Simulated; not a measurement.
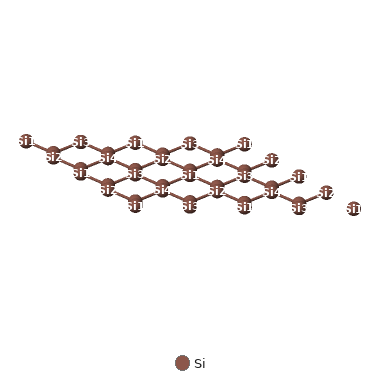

The system is Ag on a two-dimensional sheet of Si of the honeycomb type (8 atoms of substrate and one adsorbate in a 2 × 2 cell); the picture shows it without the atoms that are moved over the map. Ag is moved over the surface cell; relaxed at each place: the height of the adsorbate's atoms; substrate rigid; the origin of the map has the adsorbate above Si1. Places are given modulo a cell vector. The map is drawn in real space over the plane of the surface. Grid: 6 × 6 points; 10 points were computed and 26 follow by symmetry. Places are given in fractions of the 1 × 1 surface cell. Energies: eV, counted from the lowest grid point. The magnetic moment jumps between some neighbouring points. Method: DFT PBE+D3(BJ), scalar-relativistic, plane waves, PAW. Settings: cutoff 420 eV, k-mesh 6×6×1, gaussian smearing 0.1 eV, spin-polarised.

Range: position of Ag9 along the first surface vector from 0.000 to 0.833; position of Ag9 along the second surface vector from 0.000 to 0.833.

> What landscape does the calculation give?

The lowest grid point is at a sixfold hollow, (4/6, 2/6) of the cell vectors. The highest grid point, the top site over a surface Si atom, (0/6, 0/6) of the cell vectors, lies 0.534 eV above the lowest. At the lowest point the adsorbate has 3 Si at 2.69 Å as nearest neighbours, at the highest 1 Si at 2.40 Å. Its relaxed height above the top atom is 1.53 Å at the lowest and 2.40 Å at the highest point.

```
second ↓, first →    0/6    1/6    2/6    3/6    4/6    5/6
              5/6  0.510  0.460  0.388  0.388  0.460  0.510
              4/6  0.397  0.388  0.476  0.388  0.397  0.417
              3/6  0.258  0.388  0.388  0.258  0.182  0.182
              2/6  0.397  0.460  0.397  0.182  0.000  0.182
              1/6  0.510  0.510  0.417  0.182  0.182  0.417
              0/6  0.534  0.510  0.397  0.258  0.397  0.510
```

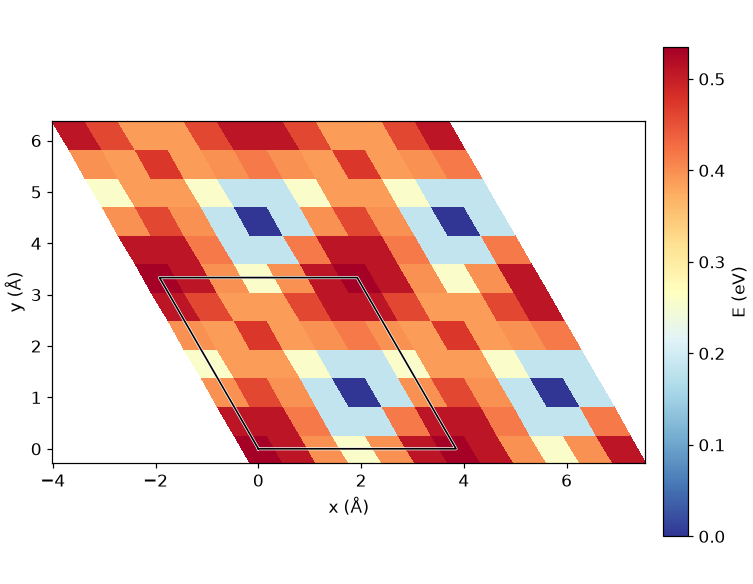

In the figure: one coloured cell a grid point, the outline of one cell of the 2 × 2 shown.

Each point was launched as `dft run input.yaml --threads 1 --pin off --max-ram 3072MiB --backend cpu --events-out ev --progress --plain --runs-dir out`. The whole map (10 points run) took 62 min on 1 thread of Arm Neoverse V1 (shared host).

PAW datasets: the set soft_1.
